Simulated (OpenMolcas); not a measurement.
**SiNH3 (SMILES [N][SiH3]), step by step**

Aim: a single-point energy (UHF/STO-3G), then the energy (CASSCF(4,4)/STO-3G), then the energy (CASPT2(4,4)/STO-3G), then a single-point energy (SC-NEVPT2(4,4)/STO-3G), then a single-point energy (MRCI(4,4)/STO-3G) of SiNH3. 

Program for the calculation: OpenMolcas 26.06.

## Step 1: Starting point

SiNH3 has 5 atoms, charge 0, and is taken as a triplet. As SMILES, `[N][SiH3]`. One bond was lengthened or shortened from a relaxed shape.

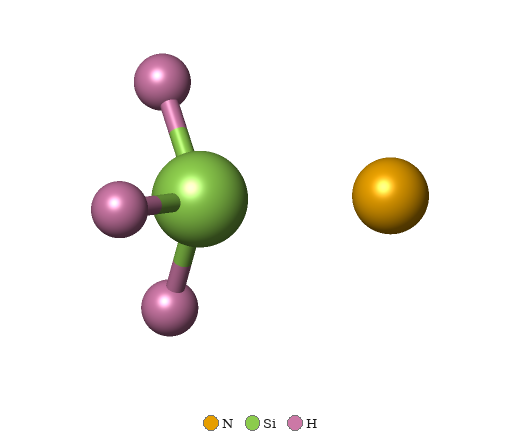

The structure, seen from a chosen angle (nitrogen amber, silicon green, hydrogen pink).

## Step 2: A single-point energy at UHF/STO-3G (run 1)

Input file step1.input:

```
>>> EXPORT MOLCAS_PRINT=2

&GATEWAY
 BASLIB=$CurrDir
 COORD
 5
 bohr
 N     -3.63454994     0.79083527     1.13446684
 Si     0.01935080    -0.00442196    -0.00721875
 H      0.12273771    -0.59186222    -2.73139124
 H      1.04898697    -2.19771369     1.37422774
 H      1.71273438     2.16220573     0.45823969
 BASIS=STO-3G
 GROUP=NoSym

&SEWARD

&SCF
 UHF
 SPIN=3
 SCRAMBLE=0.25
 PRORBITALS=1 1
```

The basis set STO-3G is read from a file made from the Basis Set Exchange's data (not shown).

Started as:

```sh
export MOLCAS_MEM=1860
pymolcas step1.input > step1.log
```

Log:

```text
--- Start Module: gateway ---
[...]
--- Stop Module: gateway /rc=_RC_ALL_IS_WELL_ ---
--- Start Module: seward ---
[...]
      Basis functions           17
--- Stop Module: seward /rc=_RC_ALL_IS_WELL_ ---
--- Start Module: scf ---
[...]
       Convergence after  15 Iterations
[...]
::    Total SCF energy                               -341.0392858625
[...]
      Total spin, S                                     1.0441479205
[...]
      Total electronic charge=   24.000000
      Total            charge=   -0.000000
[...]
      Dipole Moment (debye):
      Origin of the operator (angstrom)=   -0.5579    0.1213    0.1738
                   X=  8.4005E-01               Y= -1.8353E-01               Z= -2.6610E-01           Total=  9.0010E-01
      Quadrupole Moment (debye*angstrom):
[...]
--- Stop Module: scf /rc=_RC_ALL_IS_WELL_ ---
[...]
```

It took 1.8 s on 1 thread of Arm Neoverse V1, shared host; peak memory 0.37 GiB.

## Step 3: A single-point energy at CASSCF(4,4)/STO-3G (run 2)

Input file step2.inp:

```
&GATEWAY
  BASLIB
  $CurrDir
  COORD
  5
  bohr
  N     -3.63454994     0.79083527     1.13446684
  Si     0.01935080    -0.00442196    -0.00721875
  H      0.12273771    -0.59186222    -2.73139124
  H      1.04898697    -2.19771369     1.37422774
  H      1.71273438     2.16220573     0.45823969
  BASIS
  STO-3G
  GROUP
  NoSym

&SEWARD

&RASSCF
  FILEORB
  $CurrDir/step1.UnaOrb
  SPIN
  3
  NACTEL
  4 0 0
  INACTIVE
  10
  RAS2
  4
  ORBLISTING
  Nothing
  ORBAPPEAR
  Compact
```

The basis set STO-3G is read from a file made from the Basis Set Exchange's data (not shown).

Started as:

```sh
export MOLCAS_MEM=1860
pymolcas step2.inp > step2.log
```

Log:

```text
--- Start Module: gateway ---
[...]
--- Stop Module: gateway /rc=_RC_ALL_IS_WELL_ ---
--- Start Module: seward ---
[...]
      Basis functions           17
--- Stop Module: seward /rc=_RC_ALL_IS_WELL_ ---
--- Start Module: rasscf ---
[...]
      Number of active orbitals                  4
[...]
      Spin quantum number                      1.0
[...]
      Active orbitals                            4
[...]
      Number of CSFs                            15
[...]
      Number of root(s) required                 1
[...]
      Convergence after  7 iterations
[...]
      printout of CI-coefficients larger than  0.05 for root  1
      energy=    -341.066222
      conf/sym  1111     Coeff  Weight
             1  2uu0  -0.97102 0.94289
             6  uduu  -0.10711 0.01147
             9  uudu   0.06184 0.00382
            10  uuud   0.08745 0.00765
            15  0uu2   0.18484 0.03417
      Natural orbitals and occupation numbers for root  1
      sym 1:   1.908721   1.000000   1.000000   0.091279
      ************************************************************************************************************************
      *                                                    Final results                                                     *
[...]
::    RASSCF root number  1 Total energy:   -341.06622181
[...]
      Total electronic charge=   24.000000
      Total            charge=   -0.000000
[...]
      Dipole Moment (debye):
      Origin of the operator (angstrom)=   -0.5579    0.1213    0.1738
                   X=  6.3529E-01               Y= -1.3896E-01               Z= -2.0202E-01           Total=  6.8097E-01
      Quadrupole Moment (debye*angstrom):
[...]
--- Stop Module: rasscf /rc=_RC_ALL_IS_WELL_ ---
[...]
```

Wall time 1.8 s (1 thread of Arm Neoverse V1, shared host); peak memory 0.37 GiB.

## Step 4: The energy at CASPT2(4,4)/STO-3G (run 3)

Input file step3.input:

```
&GATEWAY
BasLib = $CurrDir
Coord
5
bohr
N     -3.63454994     0.79083527     1.13446684
Si     0.01935080    -0.00442196    -0.00721875
H      0.12273771    -0.59186222    -2.73139124
H      1.04898697    -2.19771369     1.37422774
H      1.71273438     2.16220573     0.45823969
Basis = STO-3G
Group = NoSym
&SEWARD
&RASSCF
FileOrb = $CurrDir/step2.RasOrb
Spin = 3
Nactel = 4 0 0
Inactive = 10
Ras2 = 4
OrbListing = Nothing
OrbAppear = Compact
&CASPT2
Imaginary = 0.1
Frozen = 6
```

The basis set STO-3G is read from a file made from the Basis Set Exchange's data (not shown).

Started as:

```sh
export MOLCAS_MEM=1860
pymolcas step3.input > step3.log
```

Log:

```text
--- Start Module: gateway ---
[...]
--- Stop Module: gateway /rc=_RC_ALL_IS_WELL_ ---
[...]
      Basis functions           17
[...]
--- Start Module: rasscf ---
[...]
      Number of active orbitals                  4
[...]
      Spin quantum number                      1.0
[...]
      Active orbitals                            4
[...]
      Number of CSFs                            15
[...]
      Number of root(s) required                 1
[...]
      Convergence after  4 iterations
[...]
      printout of CI-coefficients larger than  0.05 for root  1
      energy=    -341.066222
      conf/sym  1111     Coeff  Weight
             1  2uu0  -0.97102 0.94289
             6  uduu  -0.10711 0.01147
             9  uudu   0.06184 0.00382
            10  uuud   0.08745 0.00765
            15  0uu2   0.18484 0.03417
      Natural orbitals and occupation numbers for root  1
      sym 1:   1.908722   1.000000   1.000000   0.091278
      ************************************************************************************************************************
      *                                                    Final results                                                     *
[...]
::    RASSCF root number  1 Total energy:   -341.06622181
[...]
      Total electronic charge=   24.000000
      Total            charge=   -0.000000
[...]
      Dipole Moment (debye):
      Origin of the operator (angstrom)=   -0.5579    0.1213    0.1738
                   X=  6.3532E-01               Y= -1.3897E-01               Z= -2.0202E-01           Total=  6.8100E-01
      Quadrupole Moment (debye*angstrom):
[...]
--- Stop Module: rasscf /rc=_RC_ALL_IS_WELL_ ---
[...]
      E2 (Variational):          -0.0389484815
      Total energy:            -341.1051702895
[...]
      Reference weight:           0.98055
[...]
::    CASPT2 Root  1     Total energy:   -341.10517029
[...]
```

Wall time 1.8 s (1 thread of Arm Neoverse V1, shared host); peak memory 0.37 GiB.

## Step 5: The energy at SC-NEVPT2(4,4)/STO-3G (run 4)

Input file step4.input:

```
&GATEWAY
BasLib = $CurrDir
Coord
5
bohr
N     -3.63454994     0.79083527     1.13446684
Si     0.01935080    -0.00442196    -0.00721875
H      0.12273771    -0.59186222    -2.73139124
H      1.04898697    -2.19771369     1.37422774
H      1.71273438     2.16220573     0.45823969
Basis = STO-3G
Group = NoSym
&SEWARD
&RASSCF
FileOrb = $CurrDir/step2.RasOrb
Spin = 3
Nactel = 4 0 0
Inactive = 10
Ras2 = 4
OrbListing = Nothing
OrbAppear = Compact
&CASPT2
SC-NEVPT2
Frozen = 6
```

The basis set STO-3G is read from a file made from the Basis Set Exchange's data (not shown).

Started as:

```sh
export MOLCAS_MEM=1860
pymolcas step4.input > step4.log
```

Log:

```text
--- Start Module: gateway ---
[...]
--- Stop Module: gateway /rc=_RC_ALL_IS_WELL_ ---
[...]
      Basis functions           17
[...]
--- Start Module: rasscf ---
[...]
      Number of active orbitals                  4
[...]
      Spin quantum number                      1.0
[...]
      Active orbitals                            4
[...]
      Number of CSFs                            15
[...]
      Number of root(s) required                 1
[...]
      Convergence after  4 iterations
[...]
      printout of CI-coefficients larger than  0.05 for root  1
      energy=    -341.066222
      conf/sym  1111     Coeff  Weight
             1  2uu0  -0.97102 0.94289
             6  uduu  -0.10711 0.01147
             9  uudu   0.06184 0.00382
            10  uuud   0.08745 0.00765
            15  0uu2   0.18484 0.03417
      Natural orbitals and occupation numbers for root  1
      sym 1:   1.908722   1.000000   1.000000   0.091278
      ************************************************************************************************************************
      *                                                    Final results                                                     *
[...]
::    RASSCF root number  1 Total energy:   -341.06622181
[...]
      Total electronic charge=   24.000000
      Total            charge=   -0.000000
[...]
      Dipole Moment (debye):
      Origin of the operator (angstrom)=   -0.5579    0.1213    0.1738
                   X=  6.3532E-01               Y= -1.3897E-01               Z= -2.0202E-01           Total=  6.8100E-01
      Quadrupole Moment (debye*angstrom):
[...]
      E2 (Variational):          -0.0382144506
[...]
      E2 (Variational):          -0.0381254419
      Total energy:            -341.1043472499
[...]
      Reference weight:           0.98127
[...]
::    SC-NEVPT2 Root  1     Total energy:   -341.10434725
[...]
```

It took 1.8 s on 1 thread of Arm Neoverse V1, shared host; peak memory 0.37 GiB.

## Step 6: A single-point energy at MRCI(4,4)/STO-3G (run 5)

Input file step5.inp:

```
* H3NSi MRCI
&GATEWAY
BasLib = $CurrDir
Coord
5
bohr
N     -3.63454994     0.79083527     1.13446684
Si     0.01935080    -0.00442196    -0.00721875
H      0.12273771    -0.59186222    -2.73139124
H      1.04898697    -2.19771369     1.37422774
H      1.71273438     2.16220573     0.45823969
Basis = STO-3G
Group = NoSym
&SEWARD
&RASSCF
FileOrb = $CurrDir/step2.RasOrb
Spin = 3
Nactel = 4 0 0
Inactive = 10
Ras2 = 4
OrbListing = Nothing
OrbAppear = Compact
&MOTRA
LumOrb
Frozen = 6
&GUGA
Electrons = 12
Spin = 3
Inactive = 4
Active = 4
CIAll = 1
&MRCI
SDCI
```

The basis set STO-3G is read from a file made from the Basis Set Exchange's data (not shown).

Started as:

```sh
export MOLCAS_MEM=1860
pymolcas step5.inp > step5.log
```

Log:

```text
[...]
      Basis functions           17
[...]
      Number of active orbitals                  4
[...]
      Spin quantum number                      1.0
[...]
      Active orbitals                            4
[...]
      Number of CSFs                            15
[...]
      Number of root(s) required                 1
[...]
      Convergence after  4 iterations
[...]
      printout of CI-coefficients larger than  0.05 for root  1
      energy=    -341.066222
      conf/sym  1111     Coeff  Weight
             1  2uu0  -0.97102 0.94289
             6  uduu  -0.10711 0.01147
             9  uudu   0.06184 0.00382
            10  uuud   0.08745 0.00765
            15  0uu2   0.18484 0.03417
      Natural orbitals and occupation numbers for root  1
      sym 1:   1.908722   1.000000   1.000000   0.091278
      ************************************************************************************************************************
      *                                                    Final results                                                     *
[...]
::    RASSCF root number  1 Total energy:   -341.06622181
[...]
      Dipole Moment (debye):
      Origin of the operator (angstrom)=   -0.5579    0.1213    0.1738
                   X=  6.3532E-01               Y= -1.3897E-01               Z= -2.0202E-01           Total=  6.8100E-01
      Quadrupole Moment (debye*angstrom):
[...]
       (But an ACPF correction will be computed)
       USE THE DEFAULT ACPF G-VALUE GFAC=  0.16666666666666666
[...]
                      CI ENERGY:  -341.12308785
[...]
                ACPF CORRECTION:    -0.00206548
[...]
      Total electronic charge=   24.000000
      Total            charge=    0.000000
[...]
     ACPF CORRECTION:     -0.00206548
[...]
  CI State   1     Total energy:   -341.12308785     QDav:     -0.00249671     QACPF:     -0.00206548
[...]
```

Run time: 2.3 s. Hardware: 1 thread of Arm Neoverse V1, shared host; peak memory 0.37 GiB.

## Step 7: Summary of results

| quantity | value |
| --- | --- |
| run 1, UHF/STO-3G: total energy | -341.03929 Eh |
| run 1, UHF/STO-3G: dipole moment | 0.90 D |
| run 1, UHF/STO-3G: HOMO energy (highest over α and β) | -7.38 eV |
| run 1, UHF/STO-3G: LUMO energy (lowest over α and β) | 8.91 eV |
| run 1, UHF/STO-3G: ⟨S²⟩ | 2.134 |
| run 2, CASSCF(4,4)/STO-3G: total energy | -341.06622 Eh |
| run 2, CASSCF(4,4)/STO-3G: dipole moment (CASSCF density) | 0.68 D |
| run 3, CASPT2(4,4)/STO-3G: total energy | -341.10517 Eh |
| run 3, CASPT2(4,4)/STO-3G: dipole moment (CASSCF density) | 0.68 D |
| run 4, SC-NEVPT2(4,4)/STO-3G: total energy | -341.10435 Eh |
| run 4, SC-NEVPT2(4,4)/STO-3G: dipole moment (CASSCF density) | 0.68 D |
| run 5, MRCI(4,4)/STO-3G: total energy | -341.12309 Eh |
| run 5, MRCI(4,4)/STO-3G: dipole moment (CASSCF density) | 0.68 D |

⟨S²⟩ (run 1, UHF/STO-3G) is 2.13 where a pure triplet has 2.00: the reference is spin-contaminated. Mulliken charges (run 2, CASSCF(4,4)/STO-3G) run from -0.15 on H4 to +0.60 on Si2; they depend strongly on the basis.
